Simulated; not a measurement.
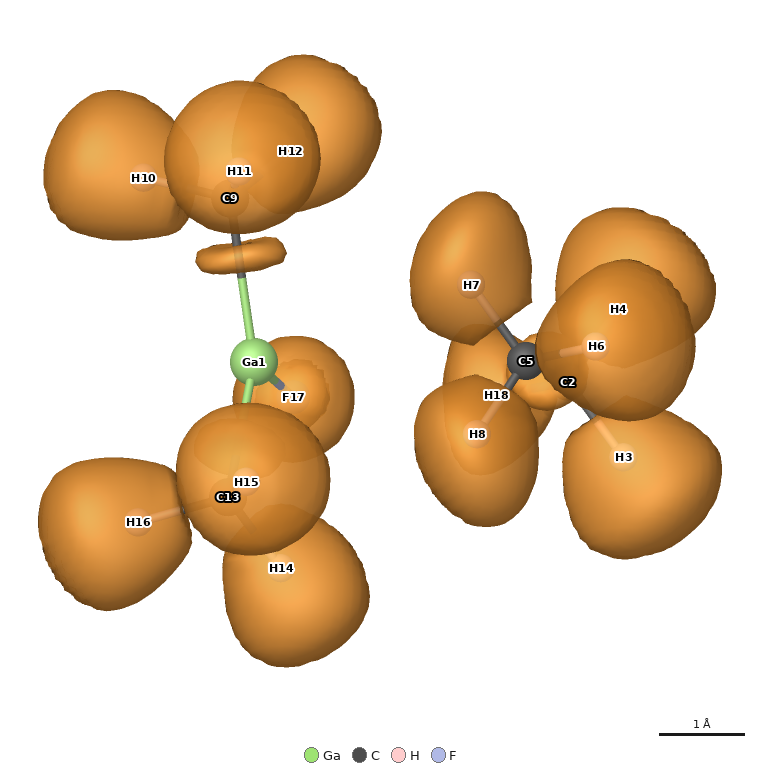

C2H6FGa···C2H6. Isosurface of the electron localisation function at 0.8 (orange), seen at a tilt. Only the valence region is drawn (cores and ρ < 0.01 e/Å³ removed).

Computed with RKS PBE/def2-SVP.

The calculation's input:

```
crystal:
  periodic: [false, false, false]
  atoms:
    - { symbol: Ga, position_ang: [-0.021822, -0.582723, -0.476074] }
    - { symbol: C, position_ang: [0.082727, -0.281471, 2.69462] }
    - { symbol: H, position_ang: [-0.771438, -0.520895, 3.361416] }
    - { symbol: H, position_ang: [1.008796, -0.599341, 3.223059] }
    - { symbol: C, position_ang: [0.120923, 1.209288, 2.357819] }
    - { symbol: H, position_ang: [0.219632, 1.825134, 3.278685] }
    - { symbol: H, position_ang: [0.980485, 1.472048, 1.705057] }
    - { symbol: H, position_ang: [-0.806394, 1.548927, 1.842457] }
    - { symbol: C, position_ang: [1.823073, -0.007394, -0.870876] }
    - { symbol: H, position_ang: [2.342227, -0.820359, -1.424074] }
    - { symbol: H, position_ang: [1.854024, 0.925588, -1.474118] }
    - { symbol: H, position_ang: [2.381859, 0.16448, 0.076947] }
    - { symbol: C, position_ang: [-1.802994, 0.204651, -0.798954] }
    - { symbol: H, position_ang: [-2.592654, -0.455942, -0.387997] }
    - { symbol: H, position_ang: [-1.897101, 1.212459, -0.343699] }
    - { symbol: H, position_ang: [-1.965404, 0.31473, -1.892276] }
    - { symbol: F, position_ang: [-0.101152, -2.223936, 0.114874] }
    - { symbol: H, position_ang: [-0.015888, -0.969645, 1.826135] }
basis:
  gaussian: { orbitals: def2-SVP }
hamiltonian:
  xc: pbe
relax:
  f_tol: 0.03
  max_steps: 50
output:
  orbitals: {}
```

Launched as:

```sh
dft run input.yaml --threads 4 --pin off --max-ram 5120MiB --backend cpu --events-out ev --progress --plain --runs-dir out
```

The fields are those of the run's last geometry, not of the input's.

Identify the bonds, lone pairs and shells in this picture.

Answer. The surface consists of one region between bonded C–C atoms (shared pairs), twelve regions around hydrogen nuclei, two lobes of the valence shell of C pointing towards Ga (polar bonds) and one region wrapped around F (its valence shell).

Values along some short contacts:
Ga1···H7 (2.76 Å): the ELF dips to about 0.05 between them. C–C (1.53 Å): the ELF peaks at about 0.95 between the atoms, as expected for a shared electron pair.

The PBE/def2-SVP relaxation behind this (18 atoms in its input) took 37 s of wall time on 4 threads of Arm Neoverse V2, with a peak memory of 0.24 GiB. The host was shared with other jobs. The program was a development build.
